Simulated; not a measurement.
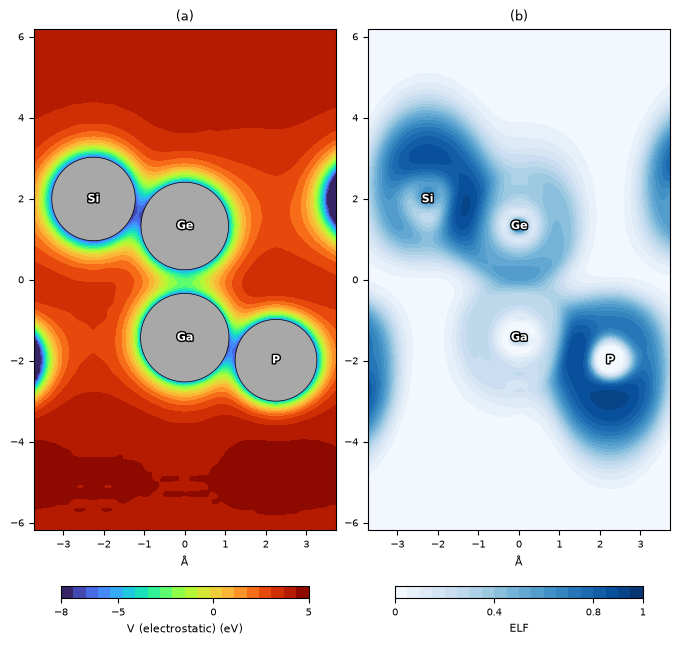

The picture shows: GaSiGeP (slab). (a) electrostatic potential (local pseudopotential plus Hartree) felt by an electron; (b) ELF on the (110) plane of the calculation cell, a cut from vacuum to vacuum. Grey discs cover the atomic cores in the potential map.

A point of a scan over the structure, not its minimum; PAW files of the earlier set (soft_1).

All numbers below come from an electronic-structure code, DFT PBE+D3(BJ), scalar-relativistic, plane waves, PAW.

Q: What do the fields say about this system?

A:
- The plane passes through Ga, P, Si and Ge nuclei.
- Ga–P (2.32 Å): the ELF peaks at about 0.90 in the valence shell of P, 0.9 Å from its nucleus, and is about 0.75 at the midpoint.
- Si–Ge (2.35 Å): the ELF peaks at about 0.90 between the atoms: a covalent bond.
- The ELF also peaks beside P, away from the bonds: lone-pair regions.
- The features right at Ge lie inside the PAW spheres, where the map follows smoothed inner orbitals and isn't to be read closely.
- Outside the cores the potential energy rises away from the atoms and is highest in the vacuum; its zero is arbitrary.

Q: Metal or insulator at this level of theory?

A: It is gapped, with a Kohn–Sham gap of 0.31 eV on the k-point mesh (the band edges may lie off the mesh, which would make the gap smaller).

A run of the PBE+D3(BJ) relaxation behind this (4 atoms in its input) needed 83 s (wall time) on one thread of Arm Neoverse V1, with a peak memory of 0.44 GiB. Command: `dft run input.yaml --threads 1 --pin off --max-ram 3072MiB --backend cpu --events-out ev --progress --plain --runs-dir out`. The host was shared, and the program was a development build.
